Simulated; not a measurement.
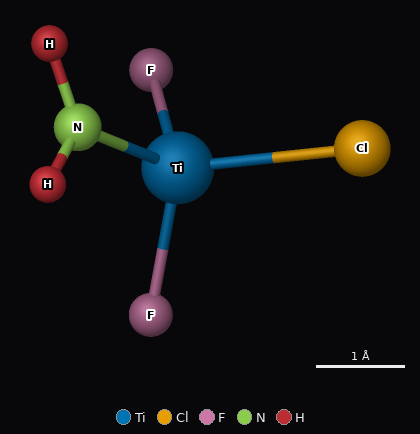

Figure 1. The input geometry (ball-and-stick view, seen at a tilt). Sticks mark near contacts.

Molecular dynamics, with input and output: TiNH₂ClF₂ (part 1 of 2)

System: TiNH₂ClF₂.
Method: RKS PBE-D4/def2-SVP.

It belongs to a series of runs on one base structure; here: dynamics from the start.

**Input file**
```yaml
crystal:
  periodic: [false, false, false]
  atoms:
    - { symbol: Ti, position_ang: [-0.03415, -0.022158, -0.014332] }
    - { symbol: Cl, position_ang: [0.274877, -0.202934, 2.174085] }
    - { symbol: F, position_ang: [1.521845, 0.059555, -0.808689] }
    - { symbol: F, position_ang: [-1.083365, 1.341309, -0.330009] }
    - { symbol: "N", position_ang: [-0.894854, -1.537404, -0.648529] }
    - { symbol: H, position_ang: [-1.913442, -1.663799, -0.668512] }
    - { symbol: H, position_ang: [-0.41751, -2.389769, -0.963914] }
basis:
  gaussian: { orbitals: def2-SVP }
hamiltonian:
  xc: pbe
  dispersion: d4
md:
  timestep: 0.5
  n_steps: 150
  ensemble: nvt_langevin
  temperature: 300.0
  initial_velocities: maxwell_boltzmann
  seed: 280874
  friction: 0.05
```

Run on 2 threads of Arm Neoverse V1, 24 GiB of memory available, shared host.

Launch command:
```bash
dft run input.yaml --threads 2 --pin off --max-ram 3072MiB --backend cpu --events-out ev --progress --plain --runs-dir out
```

**The program's output**
```
Engine: dft, aarch64-unknown-linux-gnu
Functional definition: PBE
  parameter kappa = 0.804
  parameter beta = 0.06672455060314922
  exchange = pbe_x(kappa = kappa, mu = beta*pi^2/3)
  correlation = pbe_c(beta = beta)
1159 factors; their error is unknown
mean field evaluation 1: about -42559.2653 eV, gradient 8.0e1 eV
mean field evaluation 2: about -42289.9173 eV, gradient 3.9e2 eV
mean field evaluation 4: about -42565.1791 eV, gradient 5.7e1 eV
mean field evaluation 8: about -42571.3092 eV, gradient 4.0e-1 eV
mean field evaluation 16: about -42571.2624 eV, gradient 5.7e-4 eV
mean field -42571.26243830 eV, -1564.4650387694 hartree, gradient 5.6e-5 eV, S^2 0.000000; 0 other end points of the search recorded, 0 dependent functions left out
the calculation of the forces begins
reference -42571.26254206 eV, -1564.4650425827 hartree; 33, 33 occupied and 68, 68 virtual orbitals, 1159 factors
md step     0: t =     0.00 fs  T =   257.1 K  F+E_penalty+E_count = -42571.42249500 eV  E_kin = 0.232668 eV  (29 SCF iters)
these checks for a lower state are left out or cut short: starts, cluster_reference, orbital_swaps, neighbouring_geometries, increment
1159 factors; their error is unknown
mean field -42571.26110181 eV, -1564.4649896544 hartree, gradient 1.8e-5 eV, S^2 0.000000; 0 other end points of the search recorded, 0 dependent functions left out
the calculation of the forces begins
reference -42571.26120563 eV, -1564.4649934697 hartree; 33, 33 occupied and 68, 68 virtual orbitals, 1159 factors
md step     1: t =     0.50 fs  T =   276.3 K  F+E_penalty+E_count = -42571.42113315 eV  E_kin = 0.250015 eV  (32 SCF iters)
[... from here on the SCF iterations and repeated set-up lines of each step are left out, up to the last step ...]
md step     2: t =     1.00 fs  T =   274.9 K  F+E_penalty+E_count = -42571.41844814 eV  E_kin = 0.248753 eV  (32 SCF iters)
md step     3: t =     1.50 fs  T =   250.1 K  F+E_penalty+E_count = -42571.41636303 eV  E_kin = 0.226316 eV  (32 SCF iters)
md step     4: t =     2.00 fs  T =   247.7 K  F+E_penalty+E_count = -42571.41486265 eV  E_kin = 0.224091 eV  (33 SCF iters)
md step     5: t =     2.50 fs  T =   303.4 K  F+E_penalty+E_count = -42571.41173973 eV  E_kin = 0.274548 eV  (32 SCF iters)
md step     6: t =     3.00 fs  T =   290.8 K  F+E_penalty+E_count = -42571.40709839 eV  E_kin = 0.263121 eV  (33 SCF iters)
md step     7: t =     3.50 fs  T =   252.3 K  F+E_penalty+E_count = -42571.40182941 eV  E_kin = 0.228269 eV  (33 SCF iters)
md step     8: t =     4.00 fs  T =   274.8 K  F+E_penalty+E_count = -42571.39578033 eV  E_kin = 0.248613 eV  (33 SCF iters)
md step     9: t =     4.50 fs  T =   306.4 K  F+E_penalty+E_count = -42571.38837392 eV  E_kin = 0.277234 eV  (33 SCF iters)
md step    10: t =     5.00 fs  T =   230.4 K  F+E_penalty+E_count = -42571.37980409 eV  E_kin = 0.208500 eV  (34 SCF iters)
md step    11: t =     5.50 fs  T =   212.8 K  F+E_penalty+E_count = -42571.37157423 eV  E_kin = 0.192575 eV  (34 SCF iters)
md step    12: t =     6.00 fs  T =   198.8 K  F+E_penalty+E_count = -42571.36406475 eV  E_kin = 0.179913 eV  (34 SCF iters)
md step    13: t =     6.50 fs  T =   207.8 K  F+E_penalty+E_count = -42571.35804416 eV  E_kin = 0.188051 eV  (34 SCF iters)
md step    14: t =     7.00 fs  T =   212.5 K  F+E_penalty+E_count = -42571.35263837 eV  E_kin = 0.192291 eV  (34 SCF iters)
md step    15: t =     7.50 fs  T =   219.9 K  F+E_penalty+E_count = -42571.34752345 eV  E_kin = 0.198925 eV  (34 SCF iters)
md step    16: t =     8.00 fs  T =   195.7 K  F+E_penalty+E_count = -42571.34332488 eV  E_kin = 0.177072 eV  (34 SCF iters)
md step    17: t =     8.50 fs  T =   206.9 K  F+E_penalty+E_count = -42571.34084044 eV  E_kin = 0.187210 eV  (30 SCF iters)
md step    18: t =     9.00 fs  T =   225.1 K  F+E_penalty+E_count = -42571.34053844 eV  E_kin = 0.203689 eV  (34 SCF iters)
md step    19: t =     9.50 fs  T =   227.6 K  F+E_penalty+E_count = -42571.34053323 eV  E_kin = 0.205903 eV  (34 SCF iters)
md step    20: t =    10.00 fs  T =   232.8 K  F+E_penalty+E_count = -42571.34008164 eV  E_kin = 0.210671 eV  (34 SCF iters)
md step    21: t =    10.50 fs  T =   234.6 K  F+E_penalty+E_count = -42571.33793549 eV  E_kin = 0.212302 eV  (34 SCF iters)
md step    22: t =    11.00 fs  T =   190.3 K  F+E_penalty+E_count = -42571.33554023 eV  E_kin = 0.172197 eV  (34 SCF iters)
md step    23: t =    11.50 fs  T =   221.4 K  F+E_penalty+E_count = -42571.33437934 eV  E_kin = 0.200319 eV  (34 SCF iters)
md step    24: t =    12.00 fs  T =   265.7 K  F+E_penalty+E_count = -42571.33193899 eV  E_kin = 0.240438 eV  (34 SCF iters)
md step    25: t =    12.50 fs  T =   260.9 K  F+E_penalty+E_count = -42571.32986611 eV  E_kin = 0.236035 eV  (34 SCF iters)
md step    26: t =    13.00 fs  T =   288.1 K  F+E_penalty+E_count = -42571.32897926 eV  E_kin = 0.260672 eV  (34 SCF iters)
md step    27: t =    13.50 fs  T =   310.0 K  F+E_penalty+E_count = -42571.33096738 eV  E_kin = 0.280501 eV  (34 SCF iters)
md step    28: t =    14.00 fs  T =   310.9 K  F+E_penalty+E_count = -42571.33732481 eV  E_kin = 0.281304 eV  (34 SCF iters)
md step    29: t =    14.50 fs  T =   283.0 K  F+E_penalty+E_count = -42571.34416520 eV  E_kin = 0.256066 eV  (34 SCF iters)
md step    30: t =    15.00 fs  T =   279.4 K  F+E_penalty+E_count = -42571.34804900 eV  E_kin = 0.252773 eV  (34 SCF iters)
md step    31: t =    15.50 fs  T =   292.9 K  F+E_penalty+E_count = -42571.34737005 eV  E_kin = 0.265000 eV  (34 SCF iters)
md step    32: t =    16.00 fs  T =   277.5 K  F+E_penalty+E_count = -42571.34335514 eV  E_kin = 0.251110 eV  (34 SCF iters)
md step    33: t =    16.50 fs  T =   289.9 K  F+E_penalty+E_count = -42571.33630340 eV  E_kin = 0.262289 eV  (34 SCF iters)
md step    34: t =    17.00 fs  T =   287.0 K  F+E_penalty+E_count = -42571.32675490 eV  E_kin = 0.259640 eV  (34 SCF iters)
md step    35: t =    17.50 fs  T =   229.0 K  F+E_penalty+E_count = -42571.31719611 eV  E_kin = 0.207208 eV  (32 SCF iters)
md step    36: t =    18.00 fs  T =   213.7 K  F+E_penalty+E_count = -42571.31139474 eV  E_kin = 0.193348 eV  (34 SCF iters)
md step    37: t =    18.50 fs  T =   249.1 K  F+E_penalty+E_count = -42571.31182703 eV  E_kin = 0.225401 eV  (34 SCF iters)
md step    38: t =    19.00 fs  T =   219.9 K  F+E_penalty+E_count = -42571.31463149 eV  E_kin = 0.198991 eV  (34 SCF iters)
md step    39: t =    19.50 fs  T =   230.3 K  F+E_penalty+E_count = -42571.31767861 eV  E_kin = 0.208387 eV  (34 SCF iters)
md step    40: t =    20.00 fs  T =   259.6 K  F+E_penalty+E_count = -42571.32077176 eV  E_kin = 0.234929 eV  (34 SCF iters)
md step    41: t =    20.50 fs  T =   251.6 K  F+E_penalty+E_count = -42571.31937202 eV  E_kin = 0.227634 eV  (33 SCF iters)
md step    42: t =    21.00 fs  T =   280.2 K  F+E_penalty+E_count = -42571.31385286 eV  E_kin = 0.253522 eV  (33 SCF iters)
md step    43: t =    21.50 fs  T =   276.9 K  F+E_penalty+E_count = -42571.30483192 eV  E_kin = 0.250501 eV  (33 SCF iters)
md step    44: t =    22.00 fs  T =   253.8 K  F+E_penalty+E_count = -42571.29784392 eV  E_kin = 0.229661 eV  (34 SCF iters)
md step    45: t =    22.50 fs  T =   254.6 K  F+E_penalty+E_count = -42571.29929137 eV  E_kin = 0.230360 eV  (34 SCF iters)
md step    46: t =    23.00 fs  T =   239.4 K  F+E_penalty+E_count = -42571.30285747 eV  E_kin = 0.216593 eV  (34 SCF iters)
md step    47: t =    23.50 fs  T =   221.1 K  F+E_penalty+E_count = -42571.30342681 eV  E_kin = 0.200093 eV  (34 SCF iters)
md step    48: t =    24.00 fs  T =   183.4 K  F+E_penalty+E_count = -42571.29860861 eV  E_kin = 0.165927 eV  (35 SCF iters)
md step    49: t =    24.50 fs  T =   199.2 K  F+E_penalty+E_count = -42571.28770436 eV  E_kin = 0.180196 eV  (35 SCF iters)
md step    50: t =    25.00 fs  T =   158.7 K  F+E_penalty+E_count = -42571.27214204 eV  E_kin = 0.143603 eV  (34 SCF iters)
md step    51: t =    25.50 fs  T =   183.3 K  F+E_penalty+E_count = -42571.25450693 eV  E_kin = 0.165892 eV  (34 SCF iters)
md step    52: t =    26.00 fs  T =   189.9 K  F+E_penalty+E_count = -42571.23808545 eV  E_kin = 0.171819 eV  (34 SCF iters)
md step    53: t =    26.50 fs  T =   206.8 K  F+E_penalty+E_count = -42571.23119551 eV  E_kin = 0.187147 eV  (34 SCF iters)
md step    54: t =    27.00 fs  T =   244.0 K  F+E_penalty+E_count = -42571.23461048 eV  E_kin = 0.220815 eV  (30 SCF iters)
md step    55: t =    27.50 fs  T =   222.4 K  F+E_penalty+E_count = -42571.23962831 eV  E_kin = 0.201220 eV  (35 SCF iters)
md step    56: t =    28.00 fs  T =   274.6 K  F+E_penalty+E_count = -42571.23966204 eV  E_kin = 0.248448 eV  (35 SCF iters)
md step    57: t =    28.50 fs  T =   300.6 K  F+E_penalty+E_count = -42571.23029420 eV  E_kin = 0.272024 eV  (35 SCF iters)
md step    58: t =    29.00 fs  T =   287.1 K  F+E_penalty+E_count = -42571.21733916 eV  E_kin = 0.259790 eV  (34 SCF iters)
md step    59: t =    29.50 fs  T =   277.8 K  F+E_penalty+E_count = -42571.20668745 eV  E_kin = 0.251398 eV  (34 SCF iters)
md step    60: t =    30.00 fs  T =   262.0 K  F+E_penalty+E_count = -42571.20052326 eV  E_kin = 0.237050 eV  (34 SCF iters)
md step    61: t =    30.50 fs  T =   260.8 K  F+E_penalty+E_count = -42571.20173650 eV  E_kin = 0.235975 eV  (33 SCF iters)
md step    62: t =    31.00 fs  T =   262.6 K  F+E_penalty+E_count = -42571.21133325 eV  E_kin = 0.237614 eV  (34 SCF iters)
md step    63: t =    31.50 fs  T =   269.8 K  F+E_penalty+E_count = -42571.22448705 eV  E_kin = 0.244131 eV  (34 SCF iters)
md step    64: t =    32.00 fs  T =   289.0 K  F+E_penalty+E_count = -42571.23462867 eV  E_kin = 0.261484 eV  (34 SCF iters)
md step    65: t =    32.50 fs  T =   254.8 K  F+E_penalty+E_count = -42571.23619898 eV  E_kin = 0.230579 eV  (34 SCF iters)
md step    66: t =    33.00 fs  T =   245.3 K  F+E_penalty+E_count = -42571.22542512 eV  E_kin = 0.221925 eV  (34 SCF iters)
md step    67: t =    33.50 fs  T =   171.7 K  F+E_penalty+E_count = -42571.21018954 eV  E_kin = 0.155337 eV  (34 SCF iters)
md step    68: t =    34.00 fs  T =   155.0 K  F+E_penalty+E_count = -42571.20398561 eV  E_kin = 0.140222 eV  (34 SCF iters)
md step    69: t =    34.50 fs  T =   177.5 K  F+E_penalty+E_count = -42571.21099059 eV  E_kin = 0.160602 eV  (33 SCF iters)
md step    70: t =    35.00 fs  T =   230.3 K  F+E_penalty+E_count = -42571.23020748 eV  E_kin = 0.208400 eV  (34 SCF iters)
md step    71: t =    35.50 fs  T =   242.7 K  F+E_penalty+E_count = -42571.24913771 eV  E_kin = 0.219621 eV  (34 SCF iters)
md step    72: t =    36.00 fs  T =   291.4 K  F+E_penalty+E_count = -42571.25865088 eV  E_kin = 0.263670 eV  (32 SCF iters)
md step    73: t =    36.50 fs  T =   283.3 K  F+E_penalty+E_count = -42571.25635362 eV  E_kin = 0.256342 eV  (34 SCF iters)
md step    74: t =    37.00 fs  T =   215.0 K  F+E_penalty+E_count = -42571.24888178 eV  E_kin = 0.194567 eV  (34 SCF iters)
md step    75: t =    37.50 fs  T =   190.8 K  F+E_penalty+E_count = -42571.24295563 eV  E_kin = 0.172680 eV  (34 SCF iters)
md step    76: t =    38.00 fs  T =   172.6 K  F+E_penalty+E_count = -42571.24312965 eV  E_kin = 0.156150 eV  (34 SCF iters)
md step    77: t =    38.50 fs  T =   192.4 K  F+E_penalty+E_count = -42571.24999332 eV  E_kin = 0.174083 eV  (33 SCF iters)
md step    78: t =    39.00 fs  T =   201.0 K  F+E_penalty+E_count = -42571.26009462 eV  E_kin = 0.181872 eV  (33 SCF iters)
md step    79: t =    39.50 fs  T =   220.8 K  F+E_penalty+E_count = -42571.27291843 eV  E_kin = 0.199797 eV  (33 SCF iters)
md step    80: t =    40.00 fs  T =   241.4 K  F+E_penalty+E_count = -42571.28667516 eV  E_kin = 0.218397 eV  (33 SCF iters)
md step    81: t =    40.50 fs  T =   245.3 K  F+E_penalty+E_count = -42571.29873300 eV  E_kin = 0.221937 eV  (34 SCF iters)
md step    82: t =    41.00 fs  T =   255.9 K  F+E_penalty+E_count = -42571.30559830 eV  E_kin = 0.231552 eV  (34 SCF iters)
md step    83: t =    41.50 fs  T =   241.6 K  F+E_penalty+E_count = -42571.30512567 eV  E_kin = 0.218573 eV  (34 SCF iters)
md step    84: t =    42.00 fs  T =   291.5 K  F+E_penalty+E_count = -42571.29927346 eV  E_kin = 0.263776 eV  (34 SCF iters)
md step    85: t =    42.50 fs  T =   246.7 K  F+E_penalty+E_count = -42571.29285685 eV  E_kin = 0.223230 eV  (34 SCF iters)
md step    86: t =    43.00 fs  T =   255.5 K  F+E_penalty+E_count = -42571.28886858 eV  E_kin = 0.231166 eV  (34 SCF iters)
md step    87: t =    43.50 fs  T =   287.0 K  F+E_penalty+E_count = -42571.28801357 eV  E_kin = 0.259680 eV  (34 SCF iters)
md step    88: t =    44.00 fs  T =   294.0 K  F+E_penalty+E_count = -42571.28802827 eV  E_kin = 0.266000 eV  (34 SCF iters)
md step    89: t =    44.50 fs  T =   335.5 K  F+E_penalty+E_count = -42571.28460251 eV  E_kin = 0.303568 eV  (34 SCF iters)
md step    90: t =    45.00 fs  T =   348.3 K  F+E_penalty+E_count = -42571.27531957 eV  E_kin = 0.315113 eV  (34 SCF iters)
md step    91: t =    45.50 fs  T =   331.6 K  F+E_penalty+E_count = -42571.26448520 eV  E_kin = 0.300000 eV  (32 SCF iters)
md step    92: t =    46.00 fs  T =   345.0 K  F+E_penalty+E_count = -42571.25519239 eV  E_kin = 0.312148 eV  (34 SCF iters)
md step    93: t =    46.50 fs  T =   346.5 K  F+E_penalty+E_count = -42571.24590766 eV  E_kin = 0.313505 eV  (34 SCF iters)
md step    94: t =    47.00 fs  T =   316.2 K  F+E_penalty+E_count = -42571.23473733 eV  E_kin = 0.286116 eV  (35 SCF iters)
md step    95: t =    47.50 fs  T =   297.9 K  F+E_penalty+E_count = -42571.22488236 eV  E_kin = 0.269540 eV  (35 SCF iters)
md step    96: t =    48.00 fs  T =   264.2 K  F+E_penalty+E_count = -42571.21939399 eV  E_kin = 0.239067 eV  (34 SCF iters)
md step    97: t =    48.50 fs  T =   268.0 K  F+E_penalty+E_count = -42571.21771222 eV  E_kin = 0.242450 eV  (34 SCF iters)
md step    98: t =    49.00 fs  T =   252.2 K  F+E_penalty+E_count = -42571.22056347 eV  E_kin = 0.228223 eV  (34 SCF iters)
md step    99: t =    49.50 fs  T =   262.9 K  F+E_penalty+E_count = -42571.22776853 eV  E_kin = 0.237882 eV  (34 SCF iters)
md step   100: t =    50.00 fs  T =   252.5 K  F+E_penalty+E_count = -42571.23561627 eV  E_kin = 0.228453 eV  (34 SCF iters)
md step   101: t =    50.50 fs  T =   240.1 K  F+E_penalty+E_count = -42571.24187785 eV  E_kin = 0.217272 eV  (35 SCF iters)
md step   102: t =    51.00 fs  T =   286.4 K  F+E_penalty+E_count = -42571.25081888 eV  E_kin = 0.259179 eV  (35 SCF iters)
md step   103: t =    51.50 fs  T =   303.2 K  F+E_penalty+E_count = -42571.26257114 eV  E_kin = 0.274371 eV  (35 SCF iters)
md step   104: t =    52.00 fs  T =   316.0 K  F+E_penalty+E_count = -42571.27307893 eV  E_kin = 0.285962 eV  (34 SCF iters)
md step   105: t =    52.50 fs  T =   308.0 K  F+E_penalty+E_count = -42571.28220220 eV  E_kin = 0.278685 eV  (34 SCF iters)
md step   106: t =    53.00 fs  T =   310.9 K  F+E_penalty+E_count = -42571.28944749 eV  E_kin = 0.281330 eV  (34 SCF iters)
md step   107: t =    53.50 fs  T =   271.6 K  F+E_penalty+E_count = -42571.29506194 eV  E_kin = 0.245738 eV  (34 SCF iters)
md step   108: t =    54.00 fs  T =   303.0 K  F+E_penalty+E_count = -42571.30249443 eV  E_kin = 0.274149 eV  (34 SCF iters)
md step   109: t =    54.50 fs  T =   314.3 K  F+E_penalty+E_count = -42571.30962551 eV  E_kin = 0.284387 eV  (34 SCF iters)
md step   110: t =    55.00 fs  T =   315.3 K  F+E_penalty+E_count = -42571.31026298 eV  E_kin = 0.285267 eV  (31 SCF iters)
md step   111: t =    55.50 fs  T =   319.8 K  F+E_penalty+E_count = -42571.30438757 eV  E_kin = 0.289317 eV  (34 SCF iters)
md step   112: t =    56.00 fs  T =   291.6 K  F+E_penalty+E_count = -42571.29497022 eV  E_kin = 0.263869 eV  (35 SCF iters)
md step   113: t =    56.50 fs  T =   283.3 K  F+E_penalty+E_count = -42571.28323346 eV  E_kin = 0.256322 eV  (35 SCF iters)
md step   114: t =    57.00 fs  T =   222.1 K  F+E_penalty+E_count = -42571.27591896 eV  E_kin = 0.200925 eV  (35 SCF iters)
md step   115: t =    57.50 fs  T =   210.1 K  F+E_penalty+E_count = -42571.27528702 eV  E_kin = 0.190088 eV  (35 SCF iters)
md step   116: t =    58.00 fs  T =   235.1 K  F+E_penalty+E_count = -42571.27805638 eV  E_kin = 0.212690 eV  (34 SCF iters)
md step   117: t =    58.50 fs  T =   287.1 K  F+E_penalty+E_count = -42571.28457582 eV  E_kin = 0.259809 eV  (34 SCF iters)
md step   118: t =    59.00 fs  T =   261.8 K  F+E_penalty+E_count = -42571.28874990 eV  E_kin = 0.236862 eV  (33 SCF iters)
md step   119: t =    59.50 fs  T =   259.1 K  F+E_penalty+E_count = -42571.29098268 eV  E_kin = 0.234448 eV  (33 SCF iters)
md step   120: t =    60.00 fs  T =   246.7 K  F+E_penalty+E_count = -42571.29329296 eV  E_kin = 0.223196 eV  (33 SCF iters)
md step   121: t =    60.50 fs  T =   272.7 K  F+E_penalty+E_count = -42571.29093729 eV  E_kin = 0.246732 eV  (33 SCF iters)
md step   122: t =    61.00 fs  T =   238.2 K  F+E_penalty+E_count = -42571.28533505 eV  E_kin = 0.215520 eV  (33 SCF iters)
md step   123: t =    61.50 fs  T =   196.6 K  F+E_penalty+E_count = -42571.27873659 eV  E_kin = 0.177851 eV  (34 SCF iters)
md step   124: t =    62.00 fs  T =   207.4 K  F+E_penalty+E_count = -42571.27572843 eV  E_kin = 0.187650 eV  (34 SCF iters)
md step   125: t =    62.50 fs  T =   235.2 K  F+E_penalty+E_count = -42571.27887768 eV  E_kin = 0.212848 eV  (34 SCF iters)
```
